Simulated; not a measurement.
## Geometry relaxation of SiPH$_{7}$O (part 1 of 2)

The run: geometry relaxation of SiPH$_{7}$O. Method and program: RKS PBE0-D4/def2-SVP.

The input holds or restrains some coordinates. It belongs to a series of runs on one base structure; here: pulled along the bonds that form and break, towards end B. Figures and captions count atoms from 1; the log counts them from 0 in places.

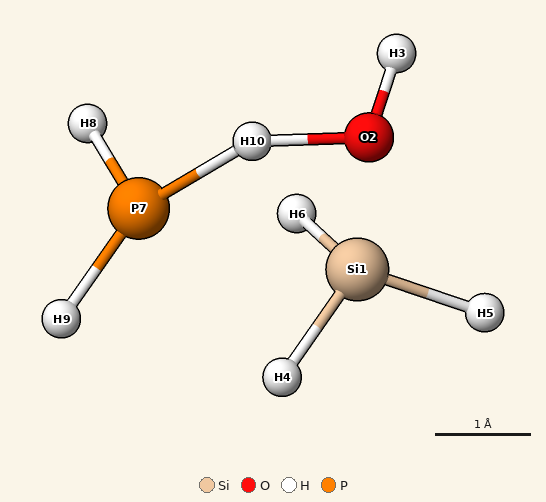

The input geometry (ball-and-stick view, seen at a tilt; atoms are numbered from 1 in the order of the input). Bond lengths as drawn: H–O 1.01 to 1.23 Å, H–P 1.42 to 1.58 Å and H–Si 1.46 Å.

**Summary**

- outcome: converged under the restraints of the input
- total energy: −19311.1172 eV
- mean-field energy: −19310.9592 eV
- largest force (length of the vector) at the end, held atoms and coordinates included: 0.949 eV/Å
- hardware: 2 threads of Arm Neoverse V1, 24 GiB of memory available, shared host
- wall time: 31 s (CPU time 60 s)
- peak memory: 0.16 GiB

**Input file**
```yaml
crystal:
  periodic: [false, false, false]
  atoms:
    - { symbol: Si, position_ang: [0.0, 0.0, 0.0] }
    - { symbol: O, position_ang: [0.0, 0.0, 2.03] }
    - { symbol: H, position_ang: [-0.9095, -0.2814, 2.3671] }
    - { symbol: H, position_ang: [1.3768, 0.0, -0.4862] }
    - { symbol: H, position_ang: [-0.6877, 1.1914, -0.4862] }
    - { symbol: H, position_ang: [-0.6877, -1.1914, -0.4862] }
    - { symbol: P, position_ang: [1.2944, -1.9656, 0.782] }
    - { symbol: H, position_ang: [0.4981, -3.1353, 0.6631] }
    - { symbol: H, position_ang: [2.4646, -2.108, -0.0096] }
    - { symbol: H, position_ang: [0.6725, -1.0212, 1.8891] }
basis:
  gaussian: { orbitals: def2-SVP }
hamiltonian:
  xc: pbe0
  dispersion: d4
relax:
  f_tol: 0.15
  max_steps: 25
  restrain:
    - { distance: [0, 6], at: 2.18, k: 30.0 }
    - { distance: [9, 1], at: 1.01, k: 30.0 }
    - { distance: [0, 1], at: 2.88, k: 30.0 }
    - { distance: [9, 6], at: 2.62, k: 30.0 }
```

Run as:
```bash
dft run input.yaml --threads 2 --pin off --max-ram 3072MiB --backend cpu --events-out ev --progress --plain --runs-dir out
```

**The program's output**
```
The last accepted step is kept in [file] (removed where the run ends without a failure and the disk answers)
Engine: dft, aarch64-unknown-linux-gnu
Functional definition: PBE0
  parameter a = 0.25
  parameter kappa = 0.804
  parameter beta = 0.06672455060314922
  exchange = (1 - a)*pbe_x(kappa = kappa, mu = beta*pi^2/3) + a*exact_x
  correlation = pbe_c(beta = beta)
872 factors; integrals over basis functions are off by at most 4.6e-4 eV
mean field evaluation 1: about -19305.0759 eV, gradient 3.8e1 eV
mean field evaluation 2: about -19300.0895 eV, gradient 6.4e1 eV
mean field evaluation 4: about -19307.7586 eV, gradient 1.5e0 eV
mean field evaluation 8: about -19307.7637 eV, gradient 7.9e-2 eV
mean field -19307.76374026 eV, -709.5472301823 hartree, gradient 3.3e-5 eV, S^2 0.000000; 0 other end points of the search recorded, 0 dependent functions left out
the calculation of the forces begins
reference -19307.76376485 eV, -709.5472310861 hartree; 22, 22 occupied and 63, 63 virtual orbitals, 872 factors
relax step   1: F+E_penalty+E_count = -19307.93002723 eV  Δ(F+E_penalty+E_count) = +0.000e0 eV  max|allowed force component| = 2.266e0 eV/Å  E_restraint = 29.06530069 eV  max|allowed force component, restraints' pulls added| = 2.471e1 eV/Å  Δτ_max = 0.0000 Å  (24 SCF iters, accepted)
  distance Si 0 - P 6 = 2.4800 Å
  distance H 9 - O 1 = 1.2308 Å
  distance Si 0 - O 1 = 2.0300 Å
  distance H 9 - P 6 = 1.5825 Å
these checks for a lower state are left out or cut short: starts, cluster_reference, orbital_swaps, neighbouring_geometries, increment
872 factors; integrals over basis functions are off by at most 4.8e-4 eV
mean field evaluation 16: about -19306.7439 eV, gradient 1.5e1 eV
mean field -19307.59113472 eV, -709.5408870455 hartree, gradient 1.9e-5 eV, S^2 0.000000; 0 other end points of the search recorded, 0 dependent functions left out
[... from here on the field's lines of each further geometry are left out, up to the last ...]
relax step   2: F+E_penalty+E_count = -19307.75358738 eV  Δ(F+E_penalty+E_count) = +1.764e-1 eV  max|allowed force component| = 2.861e0 eV/Å  E_restraint = 14.28896884 eV  max|allowed force component, restraints' pulls added| = 1.616e1 eV/Å  Δτ_max = 0.1947 Å  (29 SCF iters, accepted)
relax step   3: F+E_penalty+E_count = -19307.54538388 eV  Δ(F+E_penalty+E_count) = +2.082e-1 eV  max|allowed force component| = 2.894e0 eV/Å  E_restraint = 5.24626130 eV  max|allowed force component, restraints' pulls added| = 9.866e0 eV/Å  Δτ_max = 0.1947 Å  (30 SCF iters, accepted)
relax step   4: F+E_penalty+E_count = -19307.80545119 eV  Δ(F+E_penalty+E_count) = -2.601e-1 eV  max|allowed force component| = 1.927e0 eV/Å  E_restraint = 0.74106960 eV  max|allowed force component, restraints' pulls added| = 3.583e0 eV/Å  Δτ_max = 0.1946 Å  (30 SCF iters, accepted)
relax step   5: F+E_penalty+E_count = -19308.60831568 eV  Δ(F+E_penalty+E_count) = -8.029e-1 eV  max|allowed force component| = 1.594e0 eV/Å  E_restraint = 0.01925424 eV  max|allowed force component, restraints' pulls added| = 9.879e-1 eV/Å  Δτ_max = 0.1946 Å  (28 SCF iters, accepted)
relax step   6: F+E_penalty+E_count = -19309.37473605 eV  Δ(F+E_penalty+E_count) = -7.664e-1 eV  max|allowed force component| = 2.174e0 eV/Å  E_restraint = 0.01831509 eV  max|allowed force component, restraints' pulls added| = 1.462e0 eV/Å  Δτ_max = 0.1927 Å  (28 SCF iters, accepted)
relax step   7: F+E_penalty+E_count = -19310.11880319 eV  Δ(F+E_penalty+E_count) = -7.441e-1 eV  max|allowed force component| = 1.566e0 eV/Å  E_restraint = 0.07360861 eV  max|allowed force component, restraints' pulls added| = 1.726e0 eV/Å  Δτ_max = 0.1952 Å  (28 SCF iters, accepted)
relax step   8: F+E_penalty+E_count = -19310.50293047 eV  Δ(F+E_penalty+E_count) = -3.841e-1 eV  max|allowed force component| = 1.766e0 eV/Å  E_restraint = 0.04873240 eV  max|allowed force component, restraints' pulls added| = 1.823e0 eV/Å  Δτ_max = 0.1936 Å  (26 SCF iters, accepted)
relax step   9: F+E_penalty+E_count = -19310.73802612 eV  Δ(F+E_penalty+E_count) = -2.351e-1 eV  max|allowed force component| = 1.330e0 eV/Å  E_restraint = 0.03250299 eV  max|allowed force component, restraints' pulls added| = 9.513e-1 eV/Å  Δτ_max = 0.1998 Å  (26 SCF iters, accepted)
relax step  10: F+E_penalty+E_count = -19310.82986352 eV  Δ(F+E_penalty+E_count) = -9.184e-2 eV  max|allowed force component| = 1.399e0 eV/Å  E_restraint = 0.03037137 eV  max|allowed force component, restraints' pulls added| = 1.048e0 eV/Å  Δτ_max = 0.1967 Å  (25 SCF iters, accepted)
relax step  11: F+E_penalty+E_count = -19310.88541762 eV  Δ(F+E_penalty+E_count) = -5.555e-2 eV  max|allowed force component| = 2.219e0 eV/Å  E_restraint = 0.02912438 eV  max|allowed force component, restraints' pulls added| = 1.280e0 eV/Å  Δτ_max = 0.1922 Å  (27 SCF iters, accepted)
relax step  12: F+E_penalty+E_count = -19310.98994495 eV  Δ(F+E_penalty+E_count) = -1.045e-1 eV  max|allowed force component| = 1.228e0 eV/Å  E_restraint = 0.02417573 eV  max|allowed force component, restraints' pulls added| = 4.430e-1 eV/Å  Δτ_max = 0.1995 Å  (24 SCF iters, accepted)
relax step  13: F+E_penalty+E_count = -19311.04358932 eV  Δ(F+E_penalty+E_count) = -5.364e-2 eV  max|allowed force component| = 8.553e-1 eV/Å  E_restraint = 0.02145675 eV  max|allowed force component, restraints' pulls added| = 2.254e-1 eV/Å  Δτ_max = 0.2000 Å  (25 SCF iters, accepted)
relax step  14: F+E_penalty+E_count = -19311.06340251 eV  Δ(F+E_penalty+E_count) = -1.981e-2 eV  max|allowed force component| = 1.066e0 eV/Å  E_restraint = 0.01997489 eV  max|allowed force component, restraints' pulls added| = 6.542e-1 eV/Å  Δτ_max = 0.1959 Å  (26 SCF iters, accepted)
relax step  15: F+E_penalty+E_count = -19311.10806261 eV  Δ(F+E_penalty+E_count) = -4.466e-2 eV  max|allowed force component| = 7.356e-1 eV/Å  E_restraint = 0.02844965 eV  max|allowed force component, restraints' pulls added| = 1.407e-1 eV/Å  Δτ_max = 0.1249 Å  (25 SCF iters, accepted)
relax step  16: F+E_penalty+E_count = -19311.09693611 eV  Δ(F+E_penalty+E_count) = +1.113e-2 eV  max|allowed force component| = 1.076e0 eV/Å  E_restraint = 0.02599559 eV  max|allowed force component, restraints' pulls added| = 1.073e0 eV/Å  Δτ_max = 0.1974 Å  (26 SCF iters, rejected (line search))
relax step  17: F+E_penalty+E_count = -19311.11204494 eV  Δ(F+E_penalty+E_count) = -3.982e-3 eV  max|allowed force component| = 7.580e-1 eV/Å  E_restraint = 0.02539393 eV  max|allowed force component, restraints' pulls added| = 2.750e-1 eV/Å  Δτ_max = 0.0960 Å  (22 SCF iters, accepted)
the calculation of the forces begins
reference -19310.95915471 eV, -709.6646594974 hartree; 22, 22 occupied and 63, 63 virtual orbitals, 873 factors
relax step  18: F+E_penalty+E_count = -19311.11719786 eV  Δ(F+E_penalty+E_count) = -5.153e-3 eV  max|allowed force component| = 7.581e-1 eV/Å  E_restraint = 0.02525998 eV  max|allowed force component, restraints' pulls added| = 3.372e-2 eV/Å  Δτ_max = 0.0792 Å  (23 SCF iters, accepted)
  distance Si 0 - P 6 = 2.2107 Å
  distance H 9 - O 1 = 0.9829 Å
  distance Si 0 - O 1 = 2.8826 Å
  distance H 9 - P 6 = 2.6218 Å
873 factors; integrals over basis functions are off by at most 6.1e-4 eV
mean field evaluation 128: about -19304.0191 eV, gradient 6.2e1 eV
```

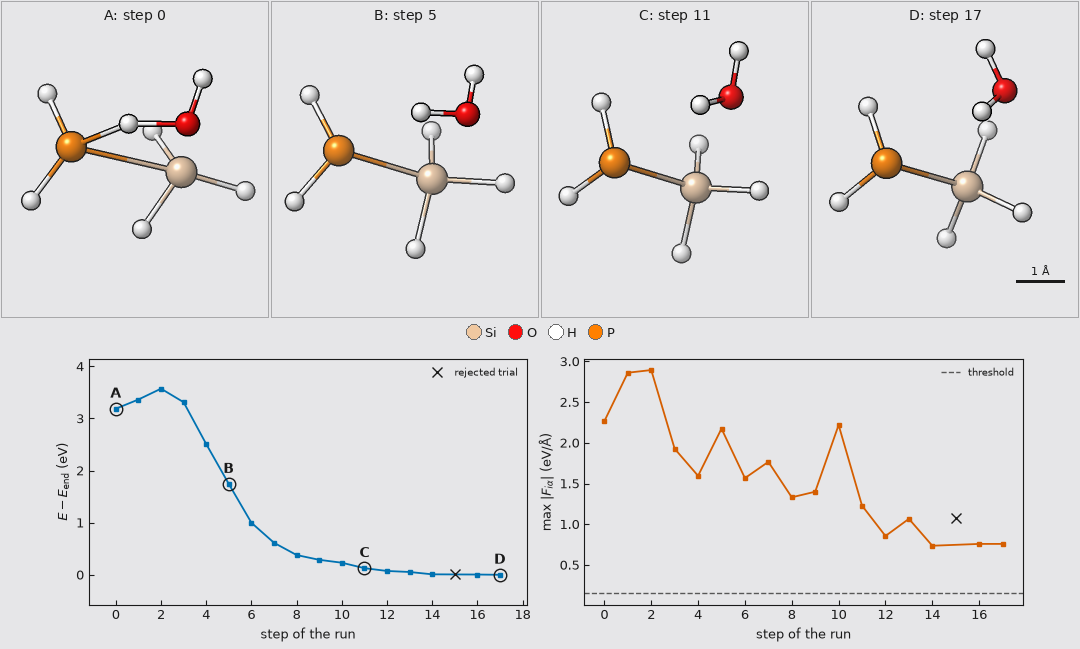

Frames of the restrained relaxation (ball-and-stick view, seen at a tilt) above the curves, on which the letters mark them (the first geometry is step 0 here and step 1 in the log).

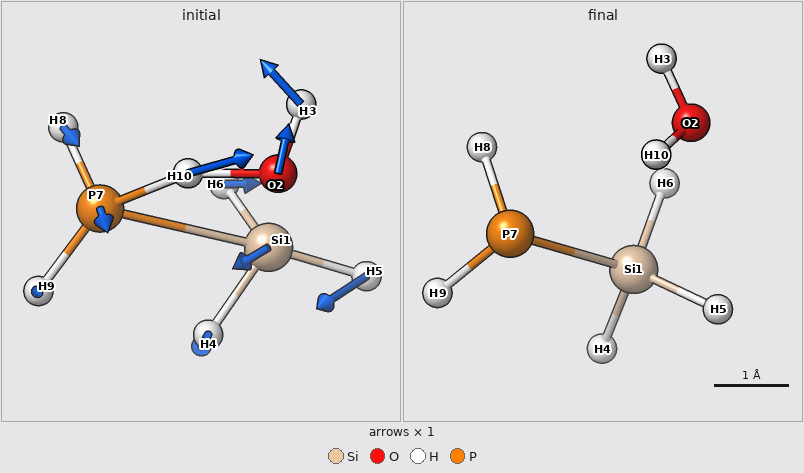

Before (left) and after (right) the restrained relaxation, at one scale (ball-and-stick view, seen at a tilt). The blue arrows give the displacements, at true length. Over 17 geometry steps the energy falls by 3.187 eV. Largest force component: 2.3 eV/Å at the start, 0.76 eV/Å at the end. The line search rejected the trial step at point 15 (counted from 0) and went back. The atom that moves furthest after the best rigid fit is H4 (1.45 Å). Largest moves by element: H 1.45 Å, O 0.72 Å, Si 0.66 Å, P 0.45 Å. Distances before and after: P7–H10 1.583 → 2.622 Å, Si1–P7 2.480 → 2.211 Å, O2–H10 1.231 → 0.983 Å, O2–H3 1.010 → 0.964 Å. Bonds break: P7–H10 (1.58 → 2.62 Å). Among the angles that change: H5–Si1–P7 176.6° → 110.5°, H4–Si1–P7 67.2° → 108.8°, H6–Si1–P7 72.8° → 112.0°. (Atoms are counted from 1 in the order of the input.)

```
mean field -19310.95912975 eV, -709.6646585801 hartree, gradient 3.3e-5 eV, S^2 0.000000; 1 other end points of the search recorded, 0 dependent functions left out
the calculation of the forces begins
reference -19310.95915471 eV, -709.6646594974 hartree; 22, 22 occupied and 63, 63 virtual orbitals, 873 factors
Total energy: -19311.11722282 eV, -709.6704683933 hartree
Atom 0 at     0.414820    -0.304845    -0.436831 Å, force    -0.461047     0.537798    -0.630878 eV/Å
Atom 1 at    -0.646931    -0.263357     2.242757 Å, force     0.709927     0.006557     0.411756 eV/Å
Atom 2 at    -1.078448    -1.052380     2.590409 Å, force     0.007920    -0.011729    -0.003486 eV/Å
Atom 3 at     1.030990    -0.316981    -1.804103 Å, force    -0.004935     0.003739    -0.011943 eV/Å
Atom 4 at     0.512147     1.092942     0.067191 Å, force     0.007461     0.020515     0.011938 eV/Å
Atom 5 at    -1.010230    -0.717775    -0.579772 Å, force     0.003454     0.004142    -0.005514 eV/Å
Atom 6 at     1.548815    -1.680951     0.869853 Å, force     0.476777    -0.623768     0.524612 eV/Å
Atom 7 at     0.605463    -2.747880     0.779658 Å, force    -0.000011     0.014984     0.007240 eV/Å
Atom 8 at     2.404091    -2.233372    -0.130145 Å, force     0.018574     0.014307    -0.002181 eV/Å
Atom 9 at     0.240783    -0.286901     2.664083 Å, force    -0.758120     0.033453    -0.301544 eV/Å
Dipole moment:    -0.042238    -0.298464     0.252865 e Å
```

**Trajectory as extended XYZ (Å, eV, eV/Å), 18 frames, from step=1 to step=18**
```
10
Properties=species:S:1:pos:R:3:forces:R:3 step=1 energy=-19307.93003
Si    0.0000    0.0000    0.0000    0.8463  -1.5878   1.0425
O     0.0000    0.0000    2.0300   -2.2661   0.0559  -1.2541
H    -0.9095   -0.2814    2.3671    1.5660   0.6673  -0.5472
H     1.3768    0.0000   -0.4862    0.3390   1.3647  -0.6676
H    -0.6877    1.1914   -0.4862   -0.6268   1.1181   0.6968
H    -0.6877   -1.1914   -0.4862   -1.1958   0.2503  -0.6311
P     1.2944   -1.9656    0.7820    0.7228  -2.2023   0.6128
H     0.4981   -3.1353    0.6631    0.4509  -0.1409  -0.1377
H     2.4646   -2.1080   -0.0096   -0.1827  -0.1648   0.2762
H     0.6725   -1.0212    1.8891    0.3466   0.6396   0.6093
```
